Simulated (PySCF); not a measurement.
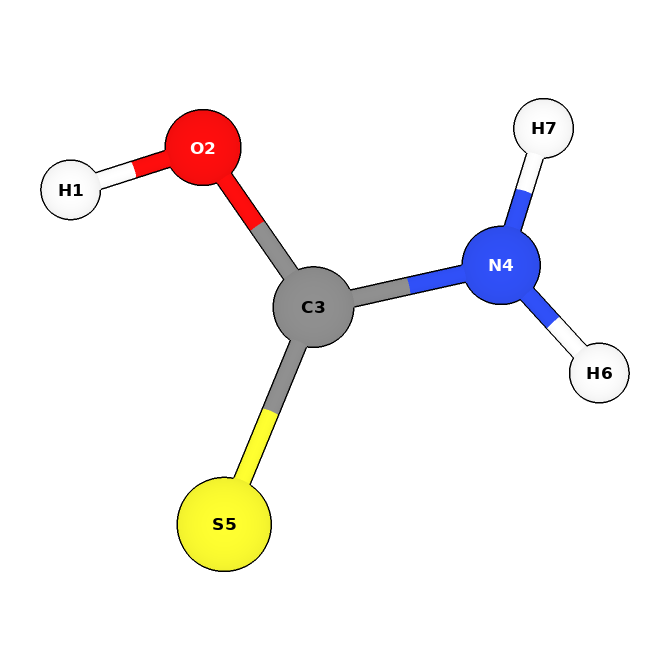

Computed geometry: PBE0-D4/def2-TZVP optimisation. No frequency run is at hand to confirm it as a minimum.

What are the angles H1–O2–C3, O2–C3–N4, O2–C3–S5, N4–C3–S5, C3–N4–H6, C3–N4–H7, H6–N4–H7?

```json
{"angle": "H1–O2–C3", "degrees": "105.9"}
{"angle": "O2–C3–N4", "degrees": "111.1"}
{"angle": "O2–C3–S5", "degrees": "123.2"}
{"angle": "N4–C3–S5", "degrees": "125.7"}
{"angle": "C3–N4–H6", "degrees": "118.9"}
{"angle": "C3–N4–H7", "degrees": "120.6"}
{"angle": "H6–N4–H7", "degrees": "120.5"}
```

Timing: the PBE0-D4/def2-TZVP relaxation behind this (7 atoms in its input) took 34 s (wall time) on 4 threads of Arm Neoverse V1. The host was shared with other jobs, which can slow a run.
